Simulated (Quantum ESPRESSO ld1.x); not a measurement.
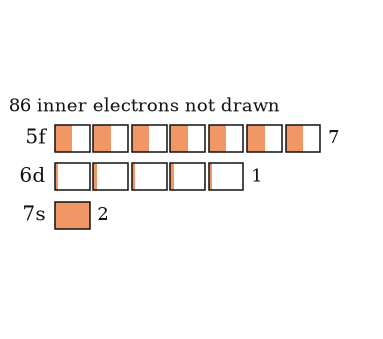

Figure 1. The outer shells as the input fills them: a box for each of the 2l + 1 orbitals, shaded by the share of the shell that is filled, with the electron count at the right.

Atomic calculation for Cm

System: Cm, configuration typed as [Rn] 5f7 6d1 7s2.
Method: radial all-electron Kohn-Sham run of Quantum ESPRESSO ld1.x with rel=2, dft='PBE' as typed.

### Input
```
 &input
    zed=96.0,
    iswitch=1,
    rel=2,
    dft='PBE',
    config='[Rn] 5f7 6d1 7s2',
    verbosity='high',
    lsmall=.true.,
    dx=0.001,
    prefix='ld1',
    max_out_wfc=37,
    file_charge='ld1.rho',
 /
```

Command:
```bash
OMP_NUM_THREADS=1 ld1.x < ld1.in > ld1.out
```

### Output
```
     Program LD1 v.7.5 starts

 %%%%%%%%%%%%%%%%%%%%%%%%%%%%%%%%%%%%%%%%%%%%%%%%%%%%%%%%%%%%%%%%%%%%%%%%%%%%%%
     Error in routine do_mesh (1):
     ndmx is too small
 %%%%%%%%%%%%%%%%%%%%%%%%%%%%%%%%%%%%%%%%%%%%%%%%%%%%%%%%%%%%%%%%%%%%%%%%%%%%%%

     stopping ...
```

### What the run reported

```
quantity                      value
 outcome     refused by the program
hardware  1 CPU thread, shared host
```

### Diagnosis

This input holds a deliberate fault: mesh too fine. The program refused the input: “Error in routine do_mesh (1): ndmx is too small”.

Cost: the calculation behind this lasted 0.51 s of wall time on one thread (processor not recorded). Quantum ESPRESSO was version 7.5.
